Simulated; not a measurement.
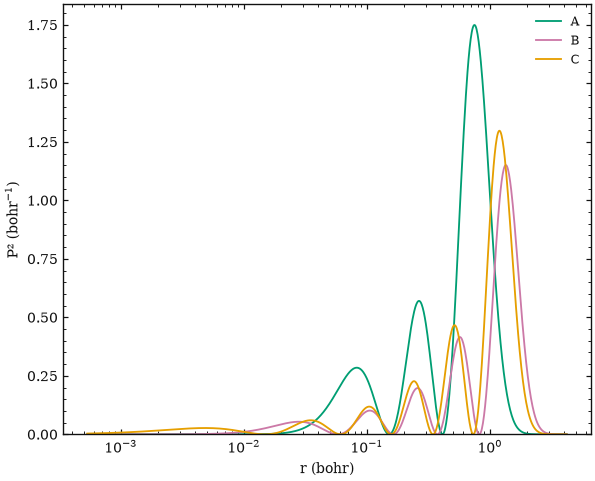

The Pu¹³⁺ ion; electrons: [Xe] 4f14 5d9 6s2 6p2 (high spin). All numbers are computed, not measured: scalar-relativistic Kohn-Sham, PBEsol, spin-polarised, spherical densities, finite nucleus (the in-house radial solver).

The plot shows the radial probability densities P² of 6s up, 5d up and 6p up.

Which curve belongs to which orbital?

A is 5d up; B is 6p up; C is 6s up. 5d up: outer maximum at 0.747 bohr, ⟨r⟩ = 0.801 bohr, 2 nodes, eigenvalue −326.1 eV; 6s up: outer maximum at 1.19 bohr, ⟨r⟩ = 1.22 bohr, 5 nodes, eigenvalue −242.6 eV; 6p up: outer maximum at 1.34 bohr, ⟨r⟩ = 1.37 bohr, 4 nodes, eigenvalue −203.3 eV.

Timing: the run behind this took 0.31 s (wall time) on one thread (processor not recorded).
